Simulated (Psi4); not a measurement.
**C₃H₆O: single-point calculation**

- system: C₃H₆O, SMILES CC(C)=O
- method: HF/def2-TZVPP, RHF (Psi4 1.11)

The geometry comes from this level: PBE0-D4/def2-TZVP.

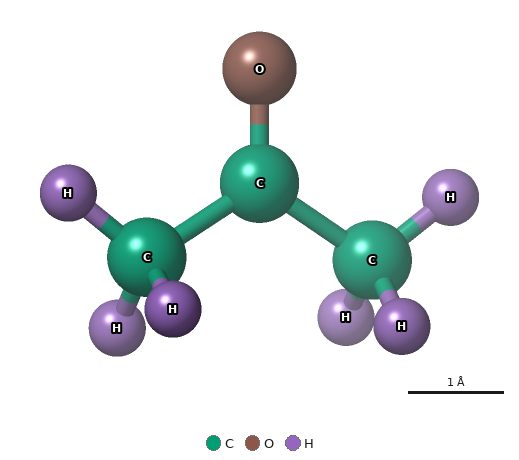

*The structure (ball-and-stick view, seen at a tilt).*

Input (job.py)
```python
import psi4

psi4.set_memory('1600 MB')
psi4.set_num_threads(1)
psi4.set_output_file('run.log', False)

geom = psi4.geometry("""
C     -0.763500     0.843700    -0.605500
C      0.498000     0.046700    -0.400600
C      0.525100    -0.866200     0.797100
O      1.435000     0.134800    -1.154100
H     -1.637300     0.186500    -0.611300
H     -0.898500     1.540800     0.227000
H     -0.707800     1.399400    -1.539600
H     -0.233900    -1.646100     0.683600
H      1.506700    -1.325600     0.895800
H      0.276100    -0.314000     1.707400
units angstrom
symmetry c1
""")

options = {'basis': 'def2-TZVPP', 'scf_type': 'df', 'basis_guess': True}
psi4.set_options(options)

E, wfn = psi4.energy('hf', return_wfn=True)
print('E =', round(E, 9))
```

Hardware: 1 thread of Intel Xeon (Granite Rapids), 16 GiB of memory available, shared host.

Run as:
```bash
python job.py
```

Log
```
:18:59:01,68 INFO     [psi4.driver.task_planner:259] PLANNING Atomic:  keywords={'BASIS_GUESS': '1', 'SCF_TYPE': 'DF', 'function_kwargs': {}}
:18:59:01,70 INFO     [psi4.driver.driver:531] Compute energy(): method=hf, basis=def2-tzvpp, molecule=default, nre=119.91871360336822

    h
    h
    h

    -----------------------------------------------------------------------

    Memory:     1.5 GiB
    Threads:    1
                ecpint, einsums, f̶o̶r̶t̶e̶, gauxc, gcp, g̶d̶m̶a̶, geometric, g̶p̶u̶_̶d̶f̶c̶c̶,
                i̶n̶t̶e̶g̶r̶a̶t̶o̶r̶x̶x̶, i̶p̶i̶, libefp, m̶d̶i̶, m̶p̶2̶d̶, m̶r̶c̶c̶, ooo,
                o̶p̶e̶n̶f̶e̶r̶m̶i̶o̶n̶p̶s̶i̶4̶, pcmsolver, p̶s̶i̶4̶f̶o̶c̶k̶c̶i̶, p̶s̶i̶x̶a̶s̶,
                p̶y̶e̶i̶n̶s̶u̶m̶s̶, r̶e̶s̶p̶, s̶i̶m̶i̶n̶t̶, s̶n̶s̶m̶p̶2̶,
                v̶2̶r̶d̶m̶_̶c̶a̶s̶s̶c̶f̶

  //>>>>>>>>>>>>>>>>>>>>>>>>>>>>>>>>>>>//
  //    Guess SCF, def2-sv_p_ Basis    //
  //<<<<<<<<<<<<<<<<<<<<<<<<<<<<<<<<<<<//

   => Loading Basis Set <=

    Name: DEF2-SV_P_
    Role: ORBITAL
    Keyword: BASIS

         ---------------------------------------------------------
                           SCF Castup computation
         ---------------------------------------------------------
                                   SCF
                              RHF Reference
                        1 Threads,   1525 MiB Core
         ---------------------------------------------------------

  ==> Geometry <==

    Molecular point group: c1
    Full point group: C1

    Geometry (in Angstrom), charge = 0, multiplicity = 1:

       Center              X                  Y                   Z               Mass
    ------------   -----------------  -----------------  -----------------  -----------------
         C           -1.183196050006     0.804309978367    -0.267913220368    12.000000000000
         C            0.078303949994     0.007309978367    -0.063013220368    12.000000000000
         C            0.105403949994    -0.905590021633     1.134686779632    12.000000000000
         O            1.015303949994     0.095409978367    -0.816513220368    15.994914619570
         H           -2.056996050006     0.147109978367    -0.273713220368     1.007825032230
         H           -1.318196050006     1.501409978367     0.564586779632     1.007825032230
         H           -1.127496050006     1.360009978367    -1.202013220368     1.007825032230
         H           -0.653596050006    -1.685490021633     1.021186779632     1.007825032230
         H            1.087003949994    -1.364990021633     1.233386779632     1.007825032230
         H           -0.143596050006    -0.353390021633     2.044986779632     1.007825032230

  Running in c1 symmetry.

  Rotational constants: A =      0.34158  B =      0.28749  C =      0.16563 [cm^-1]
  Rotational constants: A =  10240.29423  B =   8618.78533  C =   4965.55584 [MHz]
  Nuclear repulsion =  119.918713603368218

  Charge       = 0
  Multiplicity = 1
  Electrons    = 32
  Nalpha       = 16
  Nbeta        = 16

  ==> Algorithm <==

  SCF Algorithm Type is DF.
  DIIS enabled.
  MOM disabled.
  Fractional occupation disabled.
  Guess Type is SAD.
  Energy threshold   = 1.00e-06
  Density threshold  = 1.00e-06
  Integral threshold = 1.00e-12

  ==> Primary Basis <==

  Basis Set: DEF2-SV_P_
    Blend: DEF2-SV_P_
    Number of shells: 36
    Number of basis functions: 68
    Number of Cartesian functions: 72
    Spherical Harmonics?: true
    Max angular momentum: 2

   => Loading Basis Set <=

    Name: (DEF2-SV_P_ AUX)
    Role: JKFIT
    Keyword: DF_BASIS_SCF

  ==> Integral Setup <==

  DFHelper Memory: AOs need 0.016 GiB; user supplied 1.118 GiB.
  SCF_SUBTYPE=INCORE selected. In-core MEM_DF algorithm will be used.
  Using in-core AOs.

  ==> MemDFJK: Density-Fitted J/K Matrices <==

    J tasked:                   Yes
    K tasked:                   Yes
    wK tasked:                   No
    Memory [MiB]:              1144
    Algorithm:                 Core
    Schwarz Cutoff:           1E-12
    Mask sparsity (%):       0.1298
    Fitting Condition:        1E-10

   => Auxiliary Basis Set <=

  Basis Set: (DEF2-SV_P_ AUX)
    Blend: DEF2-UNIVERSAL-JKFIT
    Number of shells: 136
    Number of basis functions: 410
    Number of Cartesian functions: 480
    Spherical Harmonics?: true
    Max angular momentum: 4

  Minimum eigenvalue in the overlap matrix is 3.5743161515E-03.
  Reciprocal condition number of the overlap matrix is 6.1837952594E-04.
    Using symmetric orthogonalization.

  ==> Pre-Iterations <==

  SCF Guess: Superposition of Atomic Densities via on-the-fly atomic UHF (no occupation information).

   -------------------------
    Irrep   Nso     Nmo
   -------------------------
     A         68      68
   -------------------------
    Total      68      68
   -------------------------

  ==> Iterations <==

                           Total Energy        Delta E     RMS |[F,P]|

   @DF-RHF iter SAD:  -191.03541105637407   -1.91035e+02   0.00000e+00
   @DF-RHF iter   1:  -191.65240937003279   -6.16998e-01   7.42418e-03 DIIS/ADIIS
   @DF-RHF iter   2:  -191.76344511169845   -1.11036e-01   4.47631e-03 DIIS/ADIIS
   @DF-RHF iter   3:  -191.79692899877989   -3.34839e-02   9.52066e-04 DIIS/ADIIS
   @DF-RHF iter   4:  -191.79969452079195   -2.76552e-03   3.63515e-04 DIIS/ADIIS
   @DF-RHF iter   5:  -191.80015849442850   -4.63974e-04   6.96204e-05 DIIS
   @DF-RHF iter   6:  -191.80019176535626   -3.32709e-05   2.85415e-05 DIIS
   @DF-RHF iter   7:  -191.80019622816170   -4.46281e-06   8.73104e-06 DIIS
   @DF-RHF iter   8:  -191.80019669645958   -4.68298e-07   1.55237e-06 DIIS
   @DF-RHF iter   9:  -191.80019670782772   -1.13681e-08   3.51934e-07 DIIS
  Energy and wave function converged.

  ==> Post-Iterations <==

    Orbital Energies [Eh]
    ---------------------

    Doubly Occupied:

       1A    -20.539615     2A    -11.331176     3A    -11.232812
       4A    -11.232791     5A     -1.374573     6A     -1.035508
       7A     -0.959895     8A     -0.734643     9A     -0.651188
      10A     -0.640155    11A     -0.627871    12A     -0.566589
      13A     -0.563271    14A     -0.541058    15A     -0.489445
      16A     -0.415486

    Virtual:

      17A      0.154476    18A      0.162673    19A      0.225138
      20A      0.241755    21A      0.250451    22A      0.276758
      23A      0.280004    24A      0.349727    25A      0.424109
      26A      0.438428    27A      0.588864    28A      0.610254
      29A      0.661171    30A      0.681597    31A      0.718201
      32A      0.808223    33A      0.841627    34A      0.861559
      35A      0.873768    36A      0.908806    37A      0.931608
      38A      0.938934    39A      0.963553    40A      0.969015
      41A      0.975703    42A      1.003032    43A      1.071802
      44A      1.196654    45A      1.269231    46A      1.357479
      47A      1.486284    48A      1.664179    49A      1.719827
      50A      1.751750    51A      2.032233    52A      2.034966
      53A      2.176763    54A      2.226859    55A      2.289499
      56A      2.320213    57A      2.361320    58A      2.439855
      59A      2.454972    60A      2.587216    61A      2.737909
      62A      2.803360    63A      2.962875    64A      3.081884
      65A      3.147238    66A      3.543207    67A      3.763811
      68A      4.024697

    Final Occupation by Irrep:
              A
    DOCC [    16 ]
    NA   [    16 ]
    NB   [    16 ]

  @DF-RHF Final Energy:  -191.80019670782772

   => Energetics <=

    Nuclear Repulsion Energy =            119.9187136033682179
    One-Electron Energy =                -497.5657190174297853
    Two-Electron Energy =                 185.8468087062338725
    Total Energy =                       -191.8001967078277232

Computation Completed

  //>>>>>>>>>>>>>>>>>>>>>>>>>>>>>>>>>>>//
  //                 HF                //
  //<<<<<<<<<<<<<<<<<<<<<<<<<<<<<<<<<<<//

   => Loading Basis Set <=

    Name: DEF2-TZVPP
    Role: ORBITAL
    Keyword: BASIS

         ---------------------------------------------------------
                                   SCF
                              RHF Reference
                        1 Threads,   1525 MiB Core
         ---------------------------------------------------------

  ==> Geometry <==

    Molecular point group: c1
    Full point group: C1

    Geometry (in Angstrom), charge = 0, multiplicity = 1:

       Center              X                  Y                   Z               Mass
    ------------   -----------------  -----------------  -----------------  -----------------
         C           -1.183196050006     0.804309978367    -0.267913220368    12.000000000000
         C            0.078303949994     0.007309978367    -0.063013220368    12.000000000000
         C            0.105403949994    -0.905590021633     1.134686779632    12.000000000000
         O            1.015303949994     0.095409978367    -0.816513220368    15.994914619570
         H           -2.056996050006     0.147109978367    -0.273713220368     1.007825032230
         H           -1.318196050006     1.501409978367     0.564586779632     1.007825032230
         H           -1.127496050006     1.360009978367    -1.202013220368     1.007825032230
         H           -0.653596050006    -1.685490021633     1.021186779632     1.007825032230
         H            1.087003949994    -1.364990021633     1.233386779632     1.007825032230
         H           -0.143596050006    -0.353390021633     2.044986779632     1.007825032230

  Running in c1 symmetry.

  Rotational constants: A =      0.34158  B =      0.28749  C =      0.16563 [cm^-1]
  Rotational constants: A =  10240.29423  B =   8618.78533  C =   4965.55584 [MHz]
  Nuclear repulsion =  119.918713603368218

  Charge       = 0
  Multiplicity = 1
  Electrons    = 32
  Nalpha       = 16
  Nbeta        = 16

  ==> Algorithm <==

  SCF Algorithm Type is DF.
  DIIS enabled.
  MOM disabled.
  Fractional occupation disabled.
  Guess Type is SAD.
  Energy threshold   = 1.00e-06
  Density threshold  = 1.00e-06
  Integral threshold = 1.00e-12

  ==> Primary Basis <==

  Basis Set: DEF2-TZVPP
    Blend: DEF2-TZVPP
    Number of shells: 80
    Number of basis functions: 208
    Number of Cartesian functions: 234
    Spherical Harmonics?: true
    Max angular momentum: 3

   => Loading Basis Set <=

    Name: (DEF2-TZVPP AUX)
    Role: JKFIT
    Keyword: DF_BASIS_SCF

  Computing basis projection from DEF2-SV_P_ to DEF2-TZVPP

  ==> Integral Setup <==

  DFHelper Memory: AOs need 0.141 GiB; user supplied 1.118 GiB.
  SCF_SUBTYPE=INCORE selected. In-core MEM_DF algorithm will be used.
  Using in-core AOs.

  ==> MemDFJK: Density-Fitted J/K Matrices <==

    J tasked:                   Yes
    K tasked:                   Yes
    wK tasked:                   No
    Memory [MiB]:              1144
    Algorithm:                 Core
    Schwarz Cutoff:           1E-12
    Mask sparsity (%):       1.3730
    Fitting Condition:        1E-10

   => Auxiliary Basis Set <=

  Basis Set: (DEF2-TZVPP AUX)
    Blend: DEF2-UNIVERSAL-JKFIT
    Number of shells: 136
    Number of basis functions: 410
    Number of Cartesian functions: 480
    Spherical Harmonics?: true
    Max angular momentum: 4

  Minimum eigenvalue in the overlap matrix is 3.1023799644E-04.
  Reciprocal condition number of the overlap matrix is 3.5565908371E-05.
    Using symmetric orthogonalization.

  ==> Pre-Iterations <==

  SCF Guess: Orbitals guess was supplied from a previous computation.

   -------------------------
    Irrep   Nso     Nmo
   -------------------------
     A        208     208
   -------------------------
    Total     208     208
   -------------------------

  ==> Iterations <==

                           Total Energy        Delta E     RMS |[F,P]|

   @DF-RHF iter   0:  -191.91918093097146   -1.91919e+02   8.31979e-03
   @DF-RHF iter   1:  -192.04034647440162   -1.21166e-01   2.80533e-04 DIIS/ADIIS
   @DF-RHF iter   2:  -192.04134040758646   -9.93933e-04   4.84624e-05 DIIS
   @DF-RHF iter   3:  -192.04140652435228   -6.61168e-05   2.27580e-05 DIIS
   @DF-RHF iter   4:  -192.04141964059716   -1.31162e-05   1.02286e-05 DIIS
   @DF-RHF iter   5:  -192.04142282069117   -3.18009e-06   3.48101e-06 DIIS
   @DF-RHF iter   6:  -192.04142364881997   -8.28129e-07   1.66928e-06 DIIS
   @DF-RHF iter   7:  -192.04142380942000   -1.60600e-07   2.12001e-07 DIIS
  Energy and wave function converged.

  ==> Post-Iterations <==

    Orbital Energies [Eh]
    ---------------------

    Doubly Occupied:

       1A    -20.541286     2A    -11.328320     3A    -11.233392
       4A    -11.233369     5A     -1.388693     6A     -1.043527
       7A     -0.967754     8A     -0.741141     9A     -0.647207
      10A     -0.637998    11A     -0.624575    12A     -0.563019
      13A     -0.559067    14A     -0.537410    15A     -0.489494
      16A     -0.413735

    Virtual:

      17A      0.125432    18A      0.147394    19A      0.179033
      20A      0.207379    21A      0.211887    22A      0.237614
      23A      0.243504    24A      0.247586    25A      0.272173
      26A      0.295054    27A      0.312380    28A      0.327021
      29A      0.338318    30A      0.403582    31A      0.422846
      32A      0.440886    33A      0.499225    34A      0.510870
      35A      0.561077    36A      0.563208    37A      0.587977
      38A      0.593721    39A      0.600520    40A      0.615936
      41A      0.632983    42A      0.668316    43A      0.720164
      44A      0.732390    45A      0.754426    46A      0.786758
      47A      0.788849    48A      0.792042    49A      0.885101
      50A      0.929864    51A      0.967098    52A      0.986337
      53A      1.039445    54A      1.044990    55A      1.111746
      56A      1.115665    57A      1.121975    58A      1.141101
      59A      1.146151    60A      1.164837    61A      1.180054
      62A      1.233619    63A      1.236812    64A      1.310781
      65A      1.324139    66A      1.355432    67A      1.405663
      68A      1.418796    69A      1.466274    70A      1.498353
      71A      1.551971    72A      1.581440    73A      1.590366
      74A      1.617001    75A      1.632053    76A      1.636582
      77A      1.654542    78A      1.667056    79A      1.718216
      80A      1.727305    81A      1.731038    82A      1.781920
      83A      1.785452    84A      1.852642    85A      1.856812
      86A      1.935707    87A      1.963167    88A      2.212356
      89A      2.219447    90A      2.276471    91A      2.278506
      92A      2.319800    93A      2.438579    94A      2.472563
      95A      2.623291    96A      2.677647    97A      2.699788
      98A      2.749602    99A      2.804667   100A      2.807796
     101A      2.825483   102A      2.845222   103A      2.937357
     104A      2.944488   105A      2.999620   106A      3.066633
     107A      3.073414   108A      3.081929   109A      3.112028
     110A      3.142276   111A      3.190466   112A      3.208168
     113A      3.218032   114A      3.236388   115A      3.305796
     116A      3.313933   117A      3.323146   118A      3.351323
     119A      3.352428   120A      3.377672   121A      3.392346
     122A      3.443332   123A      3.478748   124A      3.525687
     125A      3.546729   126A      3.602909   127A      3.610405
     128A      3.637097   129A      3.665780   130A      3.705279
     131A      3.721090   132A      3.756269   133A      3.788008
     134A      3.805288   135A      3.810343   136A      3.836730
     137A      3.865965   138A      3.890472   139A      3.939211
     140A      4.009979   141A      4.049388   142A      4.068209
     143A      4.127022   144A      4.130797   145A      4.142805
     146A      4.147363   147A      4.201658   148A      4.228619
     149A      4.247652   150A      4.272659   151A      4.299832
     152A      4.324820   153A      4.336310   154A      4.370834
     155A      4.380744   156A      4.415261   157A      4.483109
     158A      4.529609   159A      4.556055   160A      4.576508
     161A      4.587398   162A      4.617517   163A      4.629924
     164A      4.717015   165A      4.805050   166A      4.835627
     167A      4.905814   168A      4.976514   169A      4.987076
     170A      4.999936   171A      5.004510   172A      5.068165
     173A      5.158026   174A      5.340329   175A      5.413755
     176A      5.449995   177A      5.477945   178A      5.506411
     179A      5.517806   180A      5.548145   181A      5.584221
     182A      5.641981   183A      5.649926   184A      5.660573
     185A      5.686025   186A      5.699588   187A      5.704651
     188A      5.724223   189A      5.819991   190A      5.856788
     191A      5.957780   192A      6.000227   193A      6.030855
     194A      6.054462   195A      6.166350   196A      6.230795
     197A      6.735734   198A      6.884719   199A      6.939715
     200A      7.085765   201A      7.132620   202A      7.344958
     203A      7.566418   204A      7.630456   205A     24.037383
     206A     24.597535   207A     24.832343   208A     45.491338

    Final Occupation by Irrep:
              A
    DOCC [    16 ]
    NA   [    16 ]
    NB   [    16 ]

  @DF-RHF Final Energy:  -192.04142380942000

   => Energetics <=

    Nuclear Repulsion Energy =            119.9187136033682179
    One-Electron Energy =                -498.0202128994595796
    Two-Electron Energy =                 186.0600754866713373
    Total Energy =                       -192.0414238094199959

Computation Completed

Properties will be evaluated at   0.000000,   0.000000,   0.000000 [a0]

Properties computed using the SCF density matrix

 Multipole Moments:

 ------------------------------------------------------------------------------------
     Multipole            Electronic (a.u.)      Nuclear  (a.u.)        Total (a.u.)
 ------------------------------------------------------------------------------------

 L = 1.  Multiply by 2.5417464519 to convert [e a0] to [Debye]
 Dipole X            :          2.9238359           -3.9445644           -1.0207285
 Dipole Y            :          0.2742955           -0.3701609           -0.0958654
 Dipole Z            :         -2.3516670            3.1726176            0.8209506
 Magnitude           :                                                    1.3134065

 ------------------------------------------------------------------------------------

	total time  =          1 seconds =       0.02 minutes
```

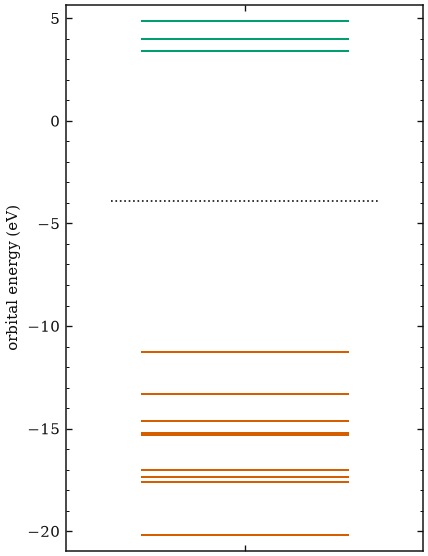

*Orbital energies near the frontier; the dotted line parts filled from empty levels, and levels within 0.02 eV of each other stand side by side.*

Highest filled −11.26 eV, lowest empty 3.41 eV, 14.67 eV apart.

Results in brief

- outcome: converged
- total energy: −192.041424 hartree
- basis functions: 208
- HOMO: −11.26 eV
- LUMO: 3.41 eV
- dipole moment: 3.34 D
- wall time: 2.6 s
- peak memory: 0.39 GiB
